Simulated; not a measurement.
**C14H10N2O4W (charge +1, doublet): density, localisation and related maps**

Input file:

```
crystal:
  periodic: [false, false, false]
  atoms:
    - {symbol: W, position_ang: [-0.000547, 0.000427, -0.000013]}
    - {symbol: N, position_ang: [-0.008542, -0.004152, 2.228623]}
    - {symbol: C, position_ang: [1.034522, -0.507250, 2.935558]}
    - {symbol: C, position_ang: [1.066777, -0.525747, 4.324891]}
    - {symbol: C, position_ang: [-0.017009, -0.006802, 5.037039]}
    - {symbol: C, position_ang: [-1.096714, 0.513073, 4.319476]}
    - {symbol: C, position_ang: [-1.055993, 0.497092, 2.930279]}
    - {symbol: H, position_ang: [1.868943, -0.907167, 2.353973]}
    - {symbol: H, position_ang: [1.937238, -0.944983, 4.834890]}
    - {symbol: H, position_ang: [-0.020195, -0.007546, 6.130313]}
    - {symbol: H, position_ang: [-1.970254, 0.931270, 4.825026]}
    - {symbol: H, position_ang: [-1.886830, 0.897942, 2.344231]}
    - {symbol: N, position_ang: [0.008272, 0.004484, -2.228718]}
    - {symbol: C, position_ang: [-1.025437, 0.525718, -2.936147]}
    - {symbol: C, position_ang: [-1.056695, 0.545283, -4.325574]}
    - {symbol: C, position_ang: [0.017815, 0.006365, -5.037085]}
    - {symbol: C, position_ang: [1.087639, -0.533112, -4.318873]}
    - {symbol: C, position_ang: [1.047062, -0.515404, -2.929710]}
    - {symbol: H, position_ang: [-1.853258, 0.939581, -2.354841]}
    - {symbol: H, position_ang: [-1.919203, 0.980384, -4.835844]}
    - {symbol: H, position_ang: [0.021398, 0.006848, -6.130368]}
    - {symbol: H, position_ang: [1.953639, -0.967458, -4.823839]}
    - {symbol: H, position_ang: [1.871062, -0.930030, -2.343531]}
    - {symbol: C, position_ang: [1.993125, 0.571564, 0.004365]}
    - {symbol: O, position_ang: [3.105602, 0.855713, 0.004425]}
    - {symbol: C, position_ang: [-1.994173, -0.571588, -0.012905]}
    - {symbol: O, position_ang: [-3.106313, -0.856795, -0.022038]}
    - {symbol: C, position_ang: [-0.777344, 1.923183, 0.005144]}
    - {symbol: O, position_ang: [-1.237665, 2.975094, 0.009858]}
    - {symbol: C, position_ang: [0.775970, -1.922188, 0.003507]}
    - {symbol: O, position_ang: [1.237116, -2.973779, 0.007910]}
basis:
  gaussian: {orbitals: def2-TZVP, fitting: {mean_field: def2-universal-jkfit}, initial_orbitals: start.molden}
total_charge: 1
magnetization: {spin_polarized: true, initial_magnetization: 1}
hamiltonian: {xc: pbe0, dispersion: d4}
scf: {omitted_lower_state_checks: [starts]}
output: {orbitals: {seedname: orbitals}}
```

Launched as:

```sh
dft run in.yaml --threads 2 --pin off --events-out ev --progress --plain --max-ram 20480MiB --backend cuda --devices 0, --max-vram 18GiB
```

Geometry: r2SCAN-D4/def2-SVP; core potentials replace the inner electrons of W.

These are results of UKS PBE0-D4/def2-TZVP, not measurements.

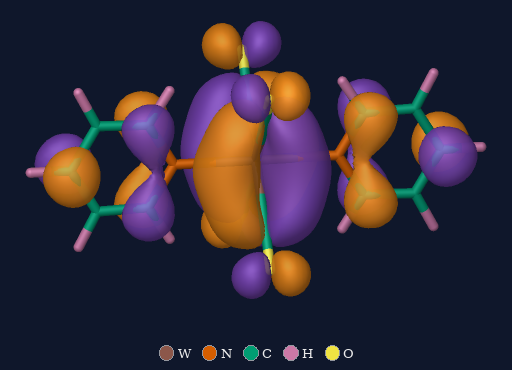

Figure 1. The LUMO (β) at ±0.05 Å⁻³ᐟ² (orange and purple are the two phases), seen at a tilt.

Describe this orbital and give its energy.

Answer. No atom holds more than about 45 % of it (Hirshfeld); by element the shares are W 40 %, C 40 %, O 10 % and N 5 %. Its energy is −6.99 eV.

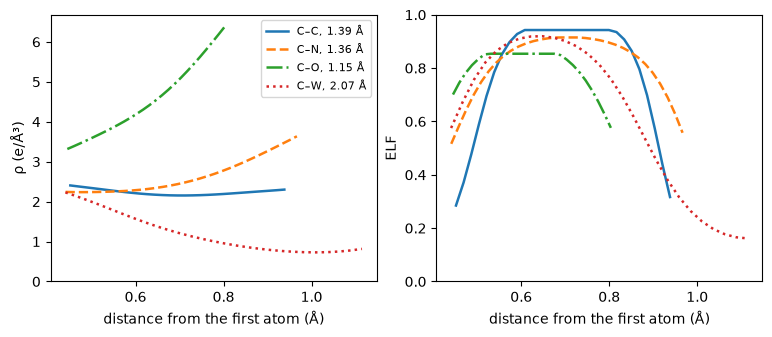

Figure 2. Electron density and electron localisation function along straight lines between neighbouring atoms. The curves leave out the atomic cores.

What can be read from the curves?

Answer. C–C (1.39 Å): ρ is about 2.2 e/Å³ halfway; the ELF peaks at about 0.95 between the atoms (a covalent bond).
C–N (1.36 Å): ρ is about 2.4 e/Å³ halfway; the ELF peaks at about 0.90 between the atoms (a covalent bond).
C–O (1.15 Å): ρ is about 4 e/Å³ halfway; the ELF peaks at about 0.85 between the atoms (a short, multiple covalent bond).
C–W (2.07 Å): ρ at the midpoint is about 0.74 e/Å³; the ELF peaks at about 0.90 in the valence shell of C, 0.6 Å from its nucleus, and is about 0.20 at the midpoint.

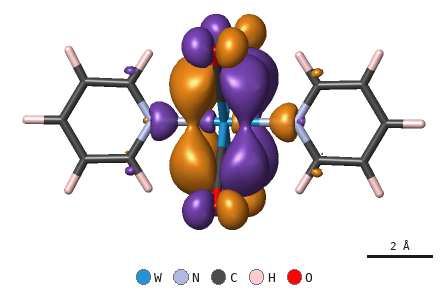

Figure 3. One frontier orbital at ±0.08 Å⁻³ᐟ² (orange and purple are the two phases), seen across its widest extent.

Which orbital is it: HOMO (α) or LUMO (α)?

Answer. The LUMO (α), at −5.54 eV. By Hirshfeld shares it lies mainly on C26 (about 10 %), C28 (about 10 %), C30 (about 10 %), C24 (about 10 %), W1 (about 10 %), O29 (about 5 %), O31 (about 5 %), O25 (about 5 %) and O27 (about 5 %).

The PBE0-D4/def2-TZVP single point behind this (31 atoms in its input) took 9.5 s of wall time on one NVIDIA H100 GPU, with 2 threads of AMD EPYC 7R13. The host and GPU were shared, so the time is rough. The program was a development build.
